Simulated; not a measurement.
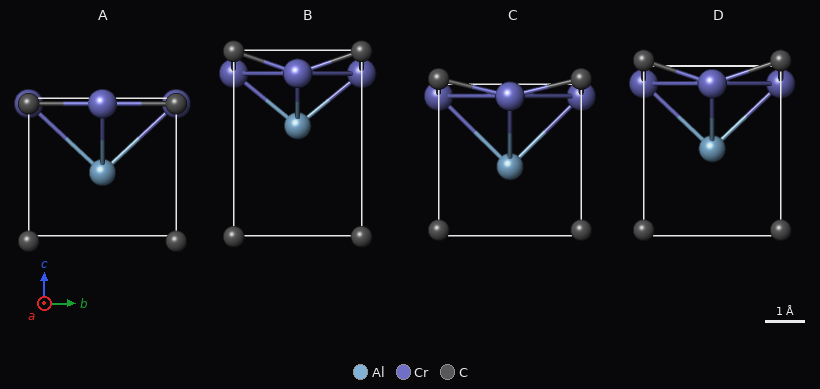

4 geometries from one relaxation of solid AlCr2C (a generated structure, set up in P4mm) (coarse preliminary run), in shuffled order. A ball-and-stick model of the cell of the calculation, seen along the a axis.

Method: DFT PBE, scalar-relativistic, plane waves, PAW. (plane-wave cutoff 420 eV; k-point mesh 6 × 6 × 4; occupations gaussian; smearing width 0.1 eV; collinear spin; cell and atoms relaxed; force threshold 0.04 eV/Å; at most 70 steps)

Q: Put them in the order of the run, from the start to the converged end.

A: B, D, C, A. They are steps 0, 2, 4, 10, at +1347 meV per atom, +272 meV per atom, +82.3 meV per atom relative to the last. After 8 accepted moves (10 points after the start) the energy has fallen by 1347 meV per atom. Largest force component: 9.9 eV/Å at the start, 0.0083 eV/Å at the end. The pressure goes from 70.57 to 0.27 GPa. The SCF was repeated twice at an unchanged geometry on a basis and grid sized afresh for the cell, which shifted the energy by 24.6 meV per atom at most. The largest move relative to the cell is that of the Al atom, 0.47 Å along −c. Largest moves by element: Al 0.47 Å, Cr 0.30 Å, C 0.13 Å. The drawn cell changes as follows: a = b 3.302 → 3.811 Å (+15.4 %), c 4.790 → 3.553 Å (−25.8 %); the volume changes by −1.2 %. Among the contacts that change: Al–Cr 3.813 → 2.606 Å, Al–Cr 2.134 → 2.605 Å, Cr–Cr 2.335 → 2.695 Å, C–Cr 1.747 → 1.906 Å. New bonds form, among them: Al–Cr (3.81 → 2.61 Å). Among the angles between lasting bonds that change: Cr–C–Cr 141.8° → 180.0°, Cr–Al–Cr 101.3° → 94.0°, Cr–C–Cr 83.8° → 90.0°. The space group (tolerance 0.01 Å) goes from P4mm (No. 99) to P4/mmm (No. 123). The program noted that the starting moments weren't kept. The run may lie on a higher electronic state than the lowest, so the end point isn't shown to be the ground-state structure.

Run time: the PBE cell relaxation behind this (4 atoms in its input) took 4.9 min (wall time) on one thread of Intel Xeon at 2.5 GHz (Skylake/Cascade Lake), with a peak memory of 0.42 GiB. Command: `dft run input.yaml --threads 1 --pin off --max-ram 2560MiB --backend cpu --events-out ev --progress --plain --runs-dir out`. The host was shared, and the program was a development build.
